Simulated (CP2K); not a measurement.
# C 1s spectrum of tetrahydrofuran

Tetrahydrofuran (C₄H₈O) as a free molecule: its C 1s excitations, computed by linear-response time-dependent DFT in CP2K (PBE with 45 % exact exchange, aug-cc-pVDZ basis) at a relaxed geometry; the core level is corrected by the GW2X method. Each line is drawn as a Gaussian of 0.6 eV full width. Dashed lines mark the ionisation thresholds.

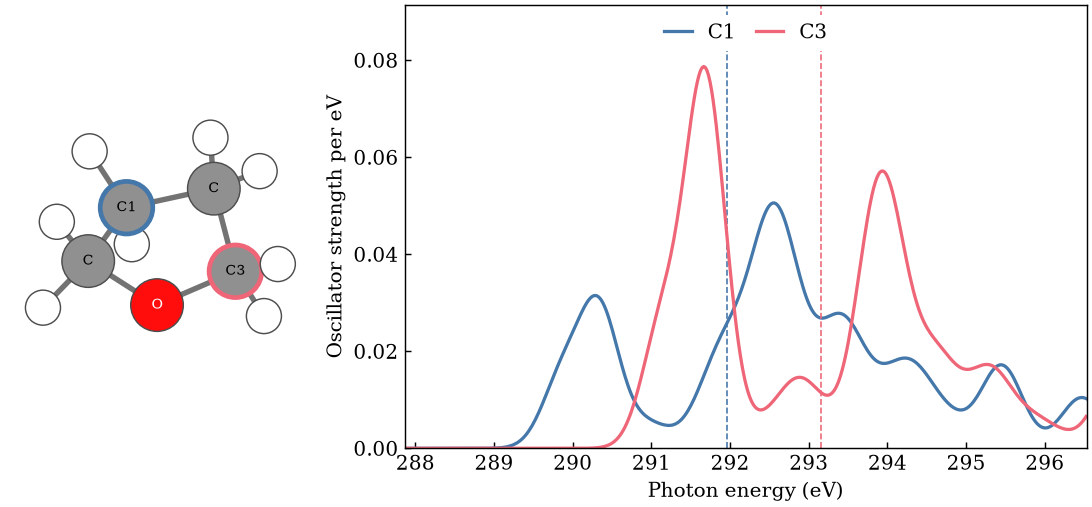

The first maxima lie at 290.3 eV for C1 (bonded to two C and two H) and 291.7 eV for C3 (bonded to C, O and two H). The level of C3 is the deepest: its ionisation energy, 293.2 eV, exceeds that of C1 by 1.2 eV. C1 and C3 stand for several atoms each with the same bonds; the curves are for one atom. C 1s lines computed in this way lie anywhere from about right to 2.5 eV too high, depending on the molecule; vibrations are left out. Past the threshold the finite basis replaces the continuum by separate lines, which shouldn't be read one by one.

Run time: 30 s on 4 threads of Intel Xeon Platinum 8223CL at 3.00GHz (Skylake/Cascade Lake), shared host (CP2K, core-level spectrum, PBEh(45%), all-electron, C4H8O, 13 atoms, basis aug-cc-pVDZ).
